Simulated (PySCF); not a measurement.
# One shape, several levels: CH4AlNO (SMILES N[C](=O)[AlH2])

We compute a comparison of 6 runs (MP2/STO-3G, MP2/3-21G, MP2/6-31G, MP2/6-31G*, MP2/6-31G**, MP2/6-311G**) of CH4AlNO. The job is set up through a Python script.

Program for the calculation: PySCF 2.14.0.

## (1) Starting point

CH4AlNO has 8 atoms, charge 0, and is taken as a singlet. As SMILES, `N[C](=O)[AlH2]`. The coordinates come from a PBE0-D4/def2-TZVP relaxation. This is one conformer, not always the lowest.

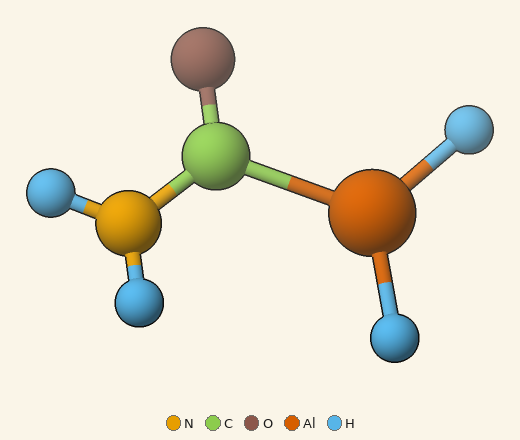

Viewed from a chosen angle; nitrogen amber, carbon green, oxygen brown, aluminium orange, hydrogen blue.

## (2) The energy at MP2/STO-3G (run 1)

Contents of input.py:

```python
from pyscf import gto, mp

system = gto.Mole()
system.atom = '''
N      0.916517     1.480789     2.117060
C     -0.682569     1.051444     0.155524
O     -2.390126     2.519761    -0.355457
Al    -0.314828    -2.045818    -2.022385
H      2.320773     0.275333     2.534690
H      0.696364     3.048695     3.183433
H     -2.258034    -2.414692    -4.252829
H      1.885947    -4.023227    -1.465861
'''
system.basis = 'sto-3g'
system.verbose = 3
system.unit = 'bohr'
system.charge = 0
system.max_memory = 1860
system.build()

hf = system.RHF()
hf.conv_tol = 1e-10
hf.kernel()
if not hf.converged:
    hf = hf.newton().run(hf.mo_coeff, hf.mo_occ)

pt = mp.MP2(hf, frozen=8).run()
e_tot = pt.e_tot
print(f'total energy: {e_tot:.8f} hartree')
```

Started as:

```sh
$ OMP_NUM_THREADS=1 python input.py
```

The program printed:

```text
converged SCF energy = -406.278036111083
E(RMP2) = -406.463740853613  E_corr = -0.185704742530348
E(SCS-RMP2) = -406.472810908062  E_corr = -0.194774796979095
total energy: -406.46374085 hartree
```

It took 1.7 s on 1 thread of Intel Xeon at 2.50GHz (Skylake/Cascade Lake), shared host; peak memory 0.12 GiB.

## (3) A single-point energy at MP2/3-21G (run 2)

Contents of run.py:

```python
from pyscf import gto, mp

molecule = gto.M(
    atom='''
N    0.485000   0.783600   1.120300
C   -0.361200   0.556400   0.082300
O   -1.264800   1.333400  -0.188100
Al  -0.166600  -1.082600  -1.070200
H    1.228100   0.145700   1.341300
H    0.368500   1.613300   1.684600
H   -1.194900  -1.277800  -2.250500
H    0.998000  -2.129000  -0.775700
''',
    verbose=3,
    basis='3-21g',
    max_memory=1860,
)

mf = molecule.RHF()
mf.conv_tol = 1e-10
mf.kernel()
if not mf.converged:
    mf = mf.newton().run(mf.mo_coeff, mf.mo_occ)

pt = mp.MP2(mf, frozen=8).run()
e_tot = pt.e_tot
print('E(%s) = %.9f' % ('MP2', e_tot))
```

Started as:

```sh
$ OMP_NUM_THREADS=1 python run.py
```

The program printed:

```text
converged SCF energy = -409.130477728694
E(RMP2) = -409.48278791541  E_corr = -0.352310186715786
E(SCS-RMP2) = -409.480463348854  E_corr = -0.349985620159711
E(MP2) = -409.482787915
```

Run time: 1.6 s. Hardware: 1 thread of Intel Xeon at 2.50GHz (Skylake/Cascade Lake), shared host; peak memory 0.12 GiB.

Runs 3 to 4 aren't shown in full; the table further down has their settings and results.

## (4) A single-point energy at MP2/6-31G(d,p) (spherical functions) (run 5)

Contents of run.py:

```python
from pyscf import gto, mp

molecule = gto.Mole()
molecule.atom = '''
N        0.485000       0.783600       1.120300
C       -0.361200       0.556400       0.082300
O       -1.264800       1.333400      -0.188100
Al      -0.166600      -1.082600      -1.070200
H        1.228100       0.145700       1.341300
H        0.368500       1.613300       1.684600
H       -1.194900      -1.277800      -2.250500
H        0.998000      -2.129000      -0.775700
'''
molecule.basis = '6-31g**'
molecule.verbose = 3
molecule.max_memory = 1860
molecule.build()

hf = molecule.RHF()
hf.conv_tol = 1e-10
hf.kernel()
if not hf.converged:
    hf = hf.newton().run(hf.mo_coeff, hf.mo_occ)

pt = mp.MP2(hf, frozen=8).run()
e_final = pt.e_tot
print('E = %.10f Eh' % e_final)
```

Started as:

```sh
$ OMP_NUM_THREADS=1 python run.py
```

The program printed:

```text
converged SCF energy = -411.401973671097
E(RMP2) = -411.933670257814  E_corr = -0.531696586717292
E(SCS-RMP2) = -411.926106553335  E_corr = -0.524132882238328
E = -411.9336702578 Eh
```

Run time: 3.6 s. Hardware: 1 thread of Intel Xeon at 2.50GHz (Skylake/Cascade Lake), shared host; peak memory 0.18 GiB.

## (5) A single-point energy at MP2/6-311G(d,p) (run 6)

Contents of input.py:

```python
from pyscf import gto, mp

mol = gto.M(
    atom='''
N      0.485000     0.783600     1.120300
C     -0.361200     0.556400     0.082300
O     -1.264800     1.333400    -0.188100
Al    -0.166600    -1.082600    -1.070200
H      1.228100     0.145700     1.341300
H      0.368500     1.613300     1.684600
H     -1.194900    -1.277800    -2.250500
H      0.998000    -2.129000    -0.775700
''',
    verbose=3,
    charge=0,
    basis='6-311g**',
    max_memory=1860,
)

mf = mol.RHF()
mf.conv_tol = 1e-10
mf.kernel()
if not mf.converged:
    mf = mf.newton().run(mf.mo_coeff, mf.mo_occ)

pt = mp.MP2(mf, frozen=8).run()
e_final = pt.e_tot
print('E(%s) = %.9f' % ('MP2', e_final))
```

Started as:

```sh
$ OMP_NUM_THREADS=1 python input.py
```

The program printed:

```text
converged SCF energy = -411.461875350617
E(RMP2) = -412.037841271637  E_corr = -0.575965921020723
E(SCS-RMP2) = -412.030220189679  E_corr = -0.56834483906223
E(MP2) = -412.037841272
```

It took 6 s on 1 thread of Intel Xeon at 2.50GHz (Skylake/Cascade Lake), shared host; peak memory 0.28 GiB.

## (6) Overview of the runs

```
run                              level  energy (Eh)  dipole moment (D) of the reference  HOMO energy (eV)  LUMO energy (eV)  wall time
  1                         MP2/STO-3G  -406.463741                                2.73             -6.47              7.60      1.7 s
  2                          MP2/3-21G  -409.482788                                3.64             -9.76              0.71      1.6 s
  3                          MP2/6-31G  -411.654345                                4.00            -10.10              0.54      2.2 s
  4   MP2/6-31G* (spherical functions)  -411.900622                                3.75            -10.03              0.73      4.2 s
  5  MP2/6-31G** (spherical functions)  -411.933670                                3.75            -10.02              0.74      3.6 s
  6                       MP2/6-311G**  -412.037841                                3.75            -10.14              0.57        6 s
```

## (7) Summary of results

| quantity | value |
| --- | --- |
| run 6: total energy | -412.03784 Eh |
| run 6: dipole moment (Hartree–Fock density) | 3.75 D |
| run 6: HOMO energy (Hartree–Fock orbitals) | -10.14 eV |
| run 6: LUMO energy (Hartree–Fock orbitals) | 0.57 eV |
| run 6: HOMO–LUMO gap (Hartree–Fock orbitals) | 10.71 eV |
| run 6: correlation energy (8 core orbitals frozen) | -576.0 mEh |

In words: In run 1 the basis is minimal, so the values are rough. All runs together took 19 s, the longest 6 s.
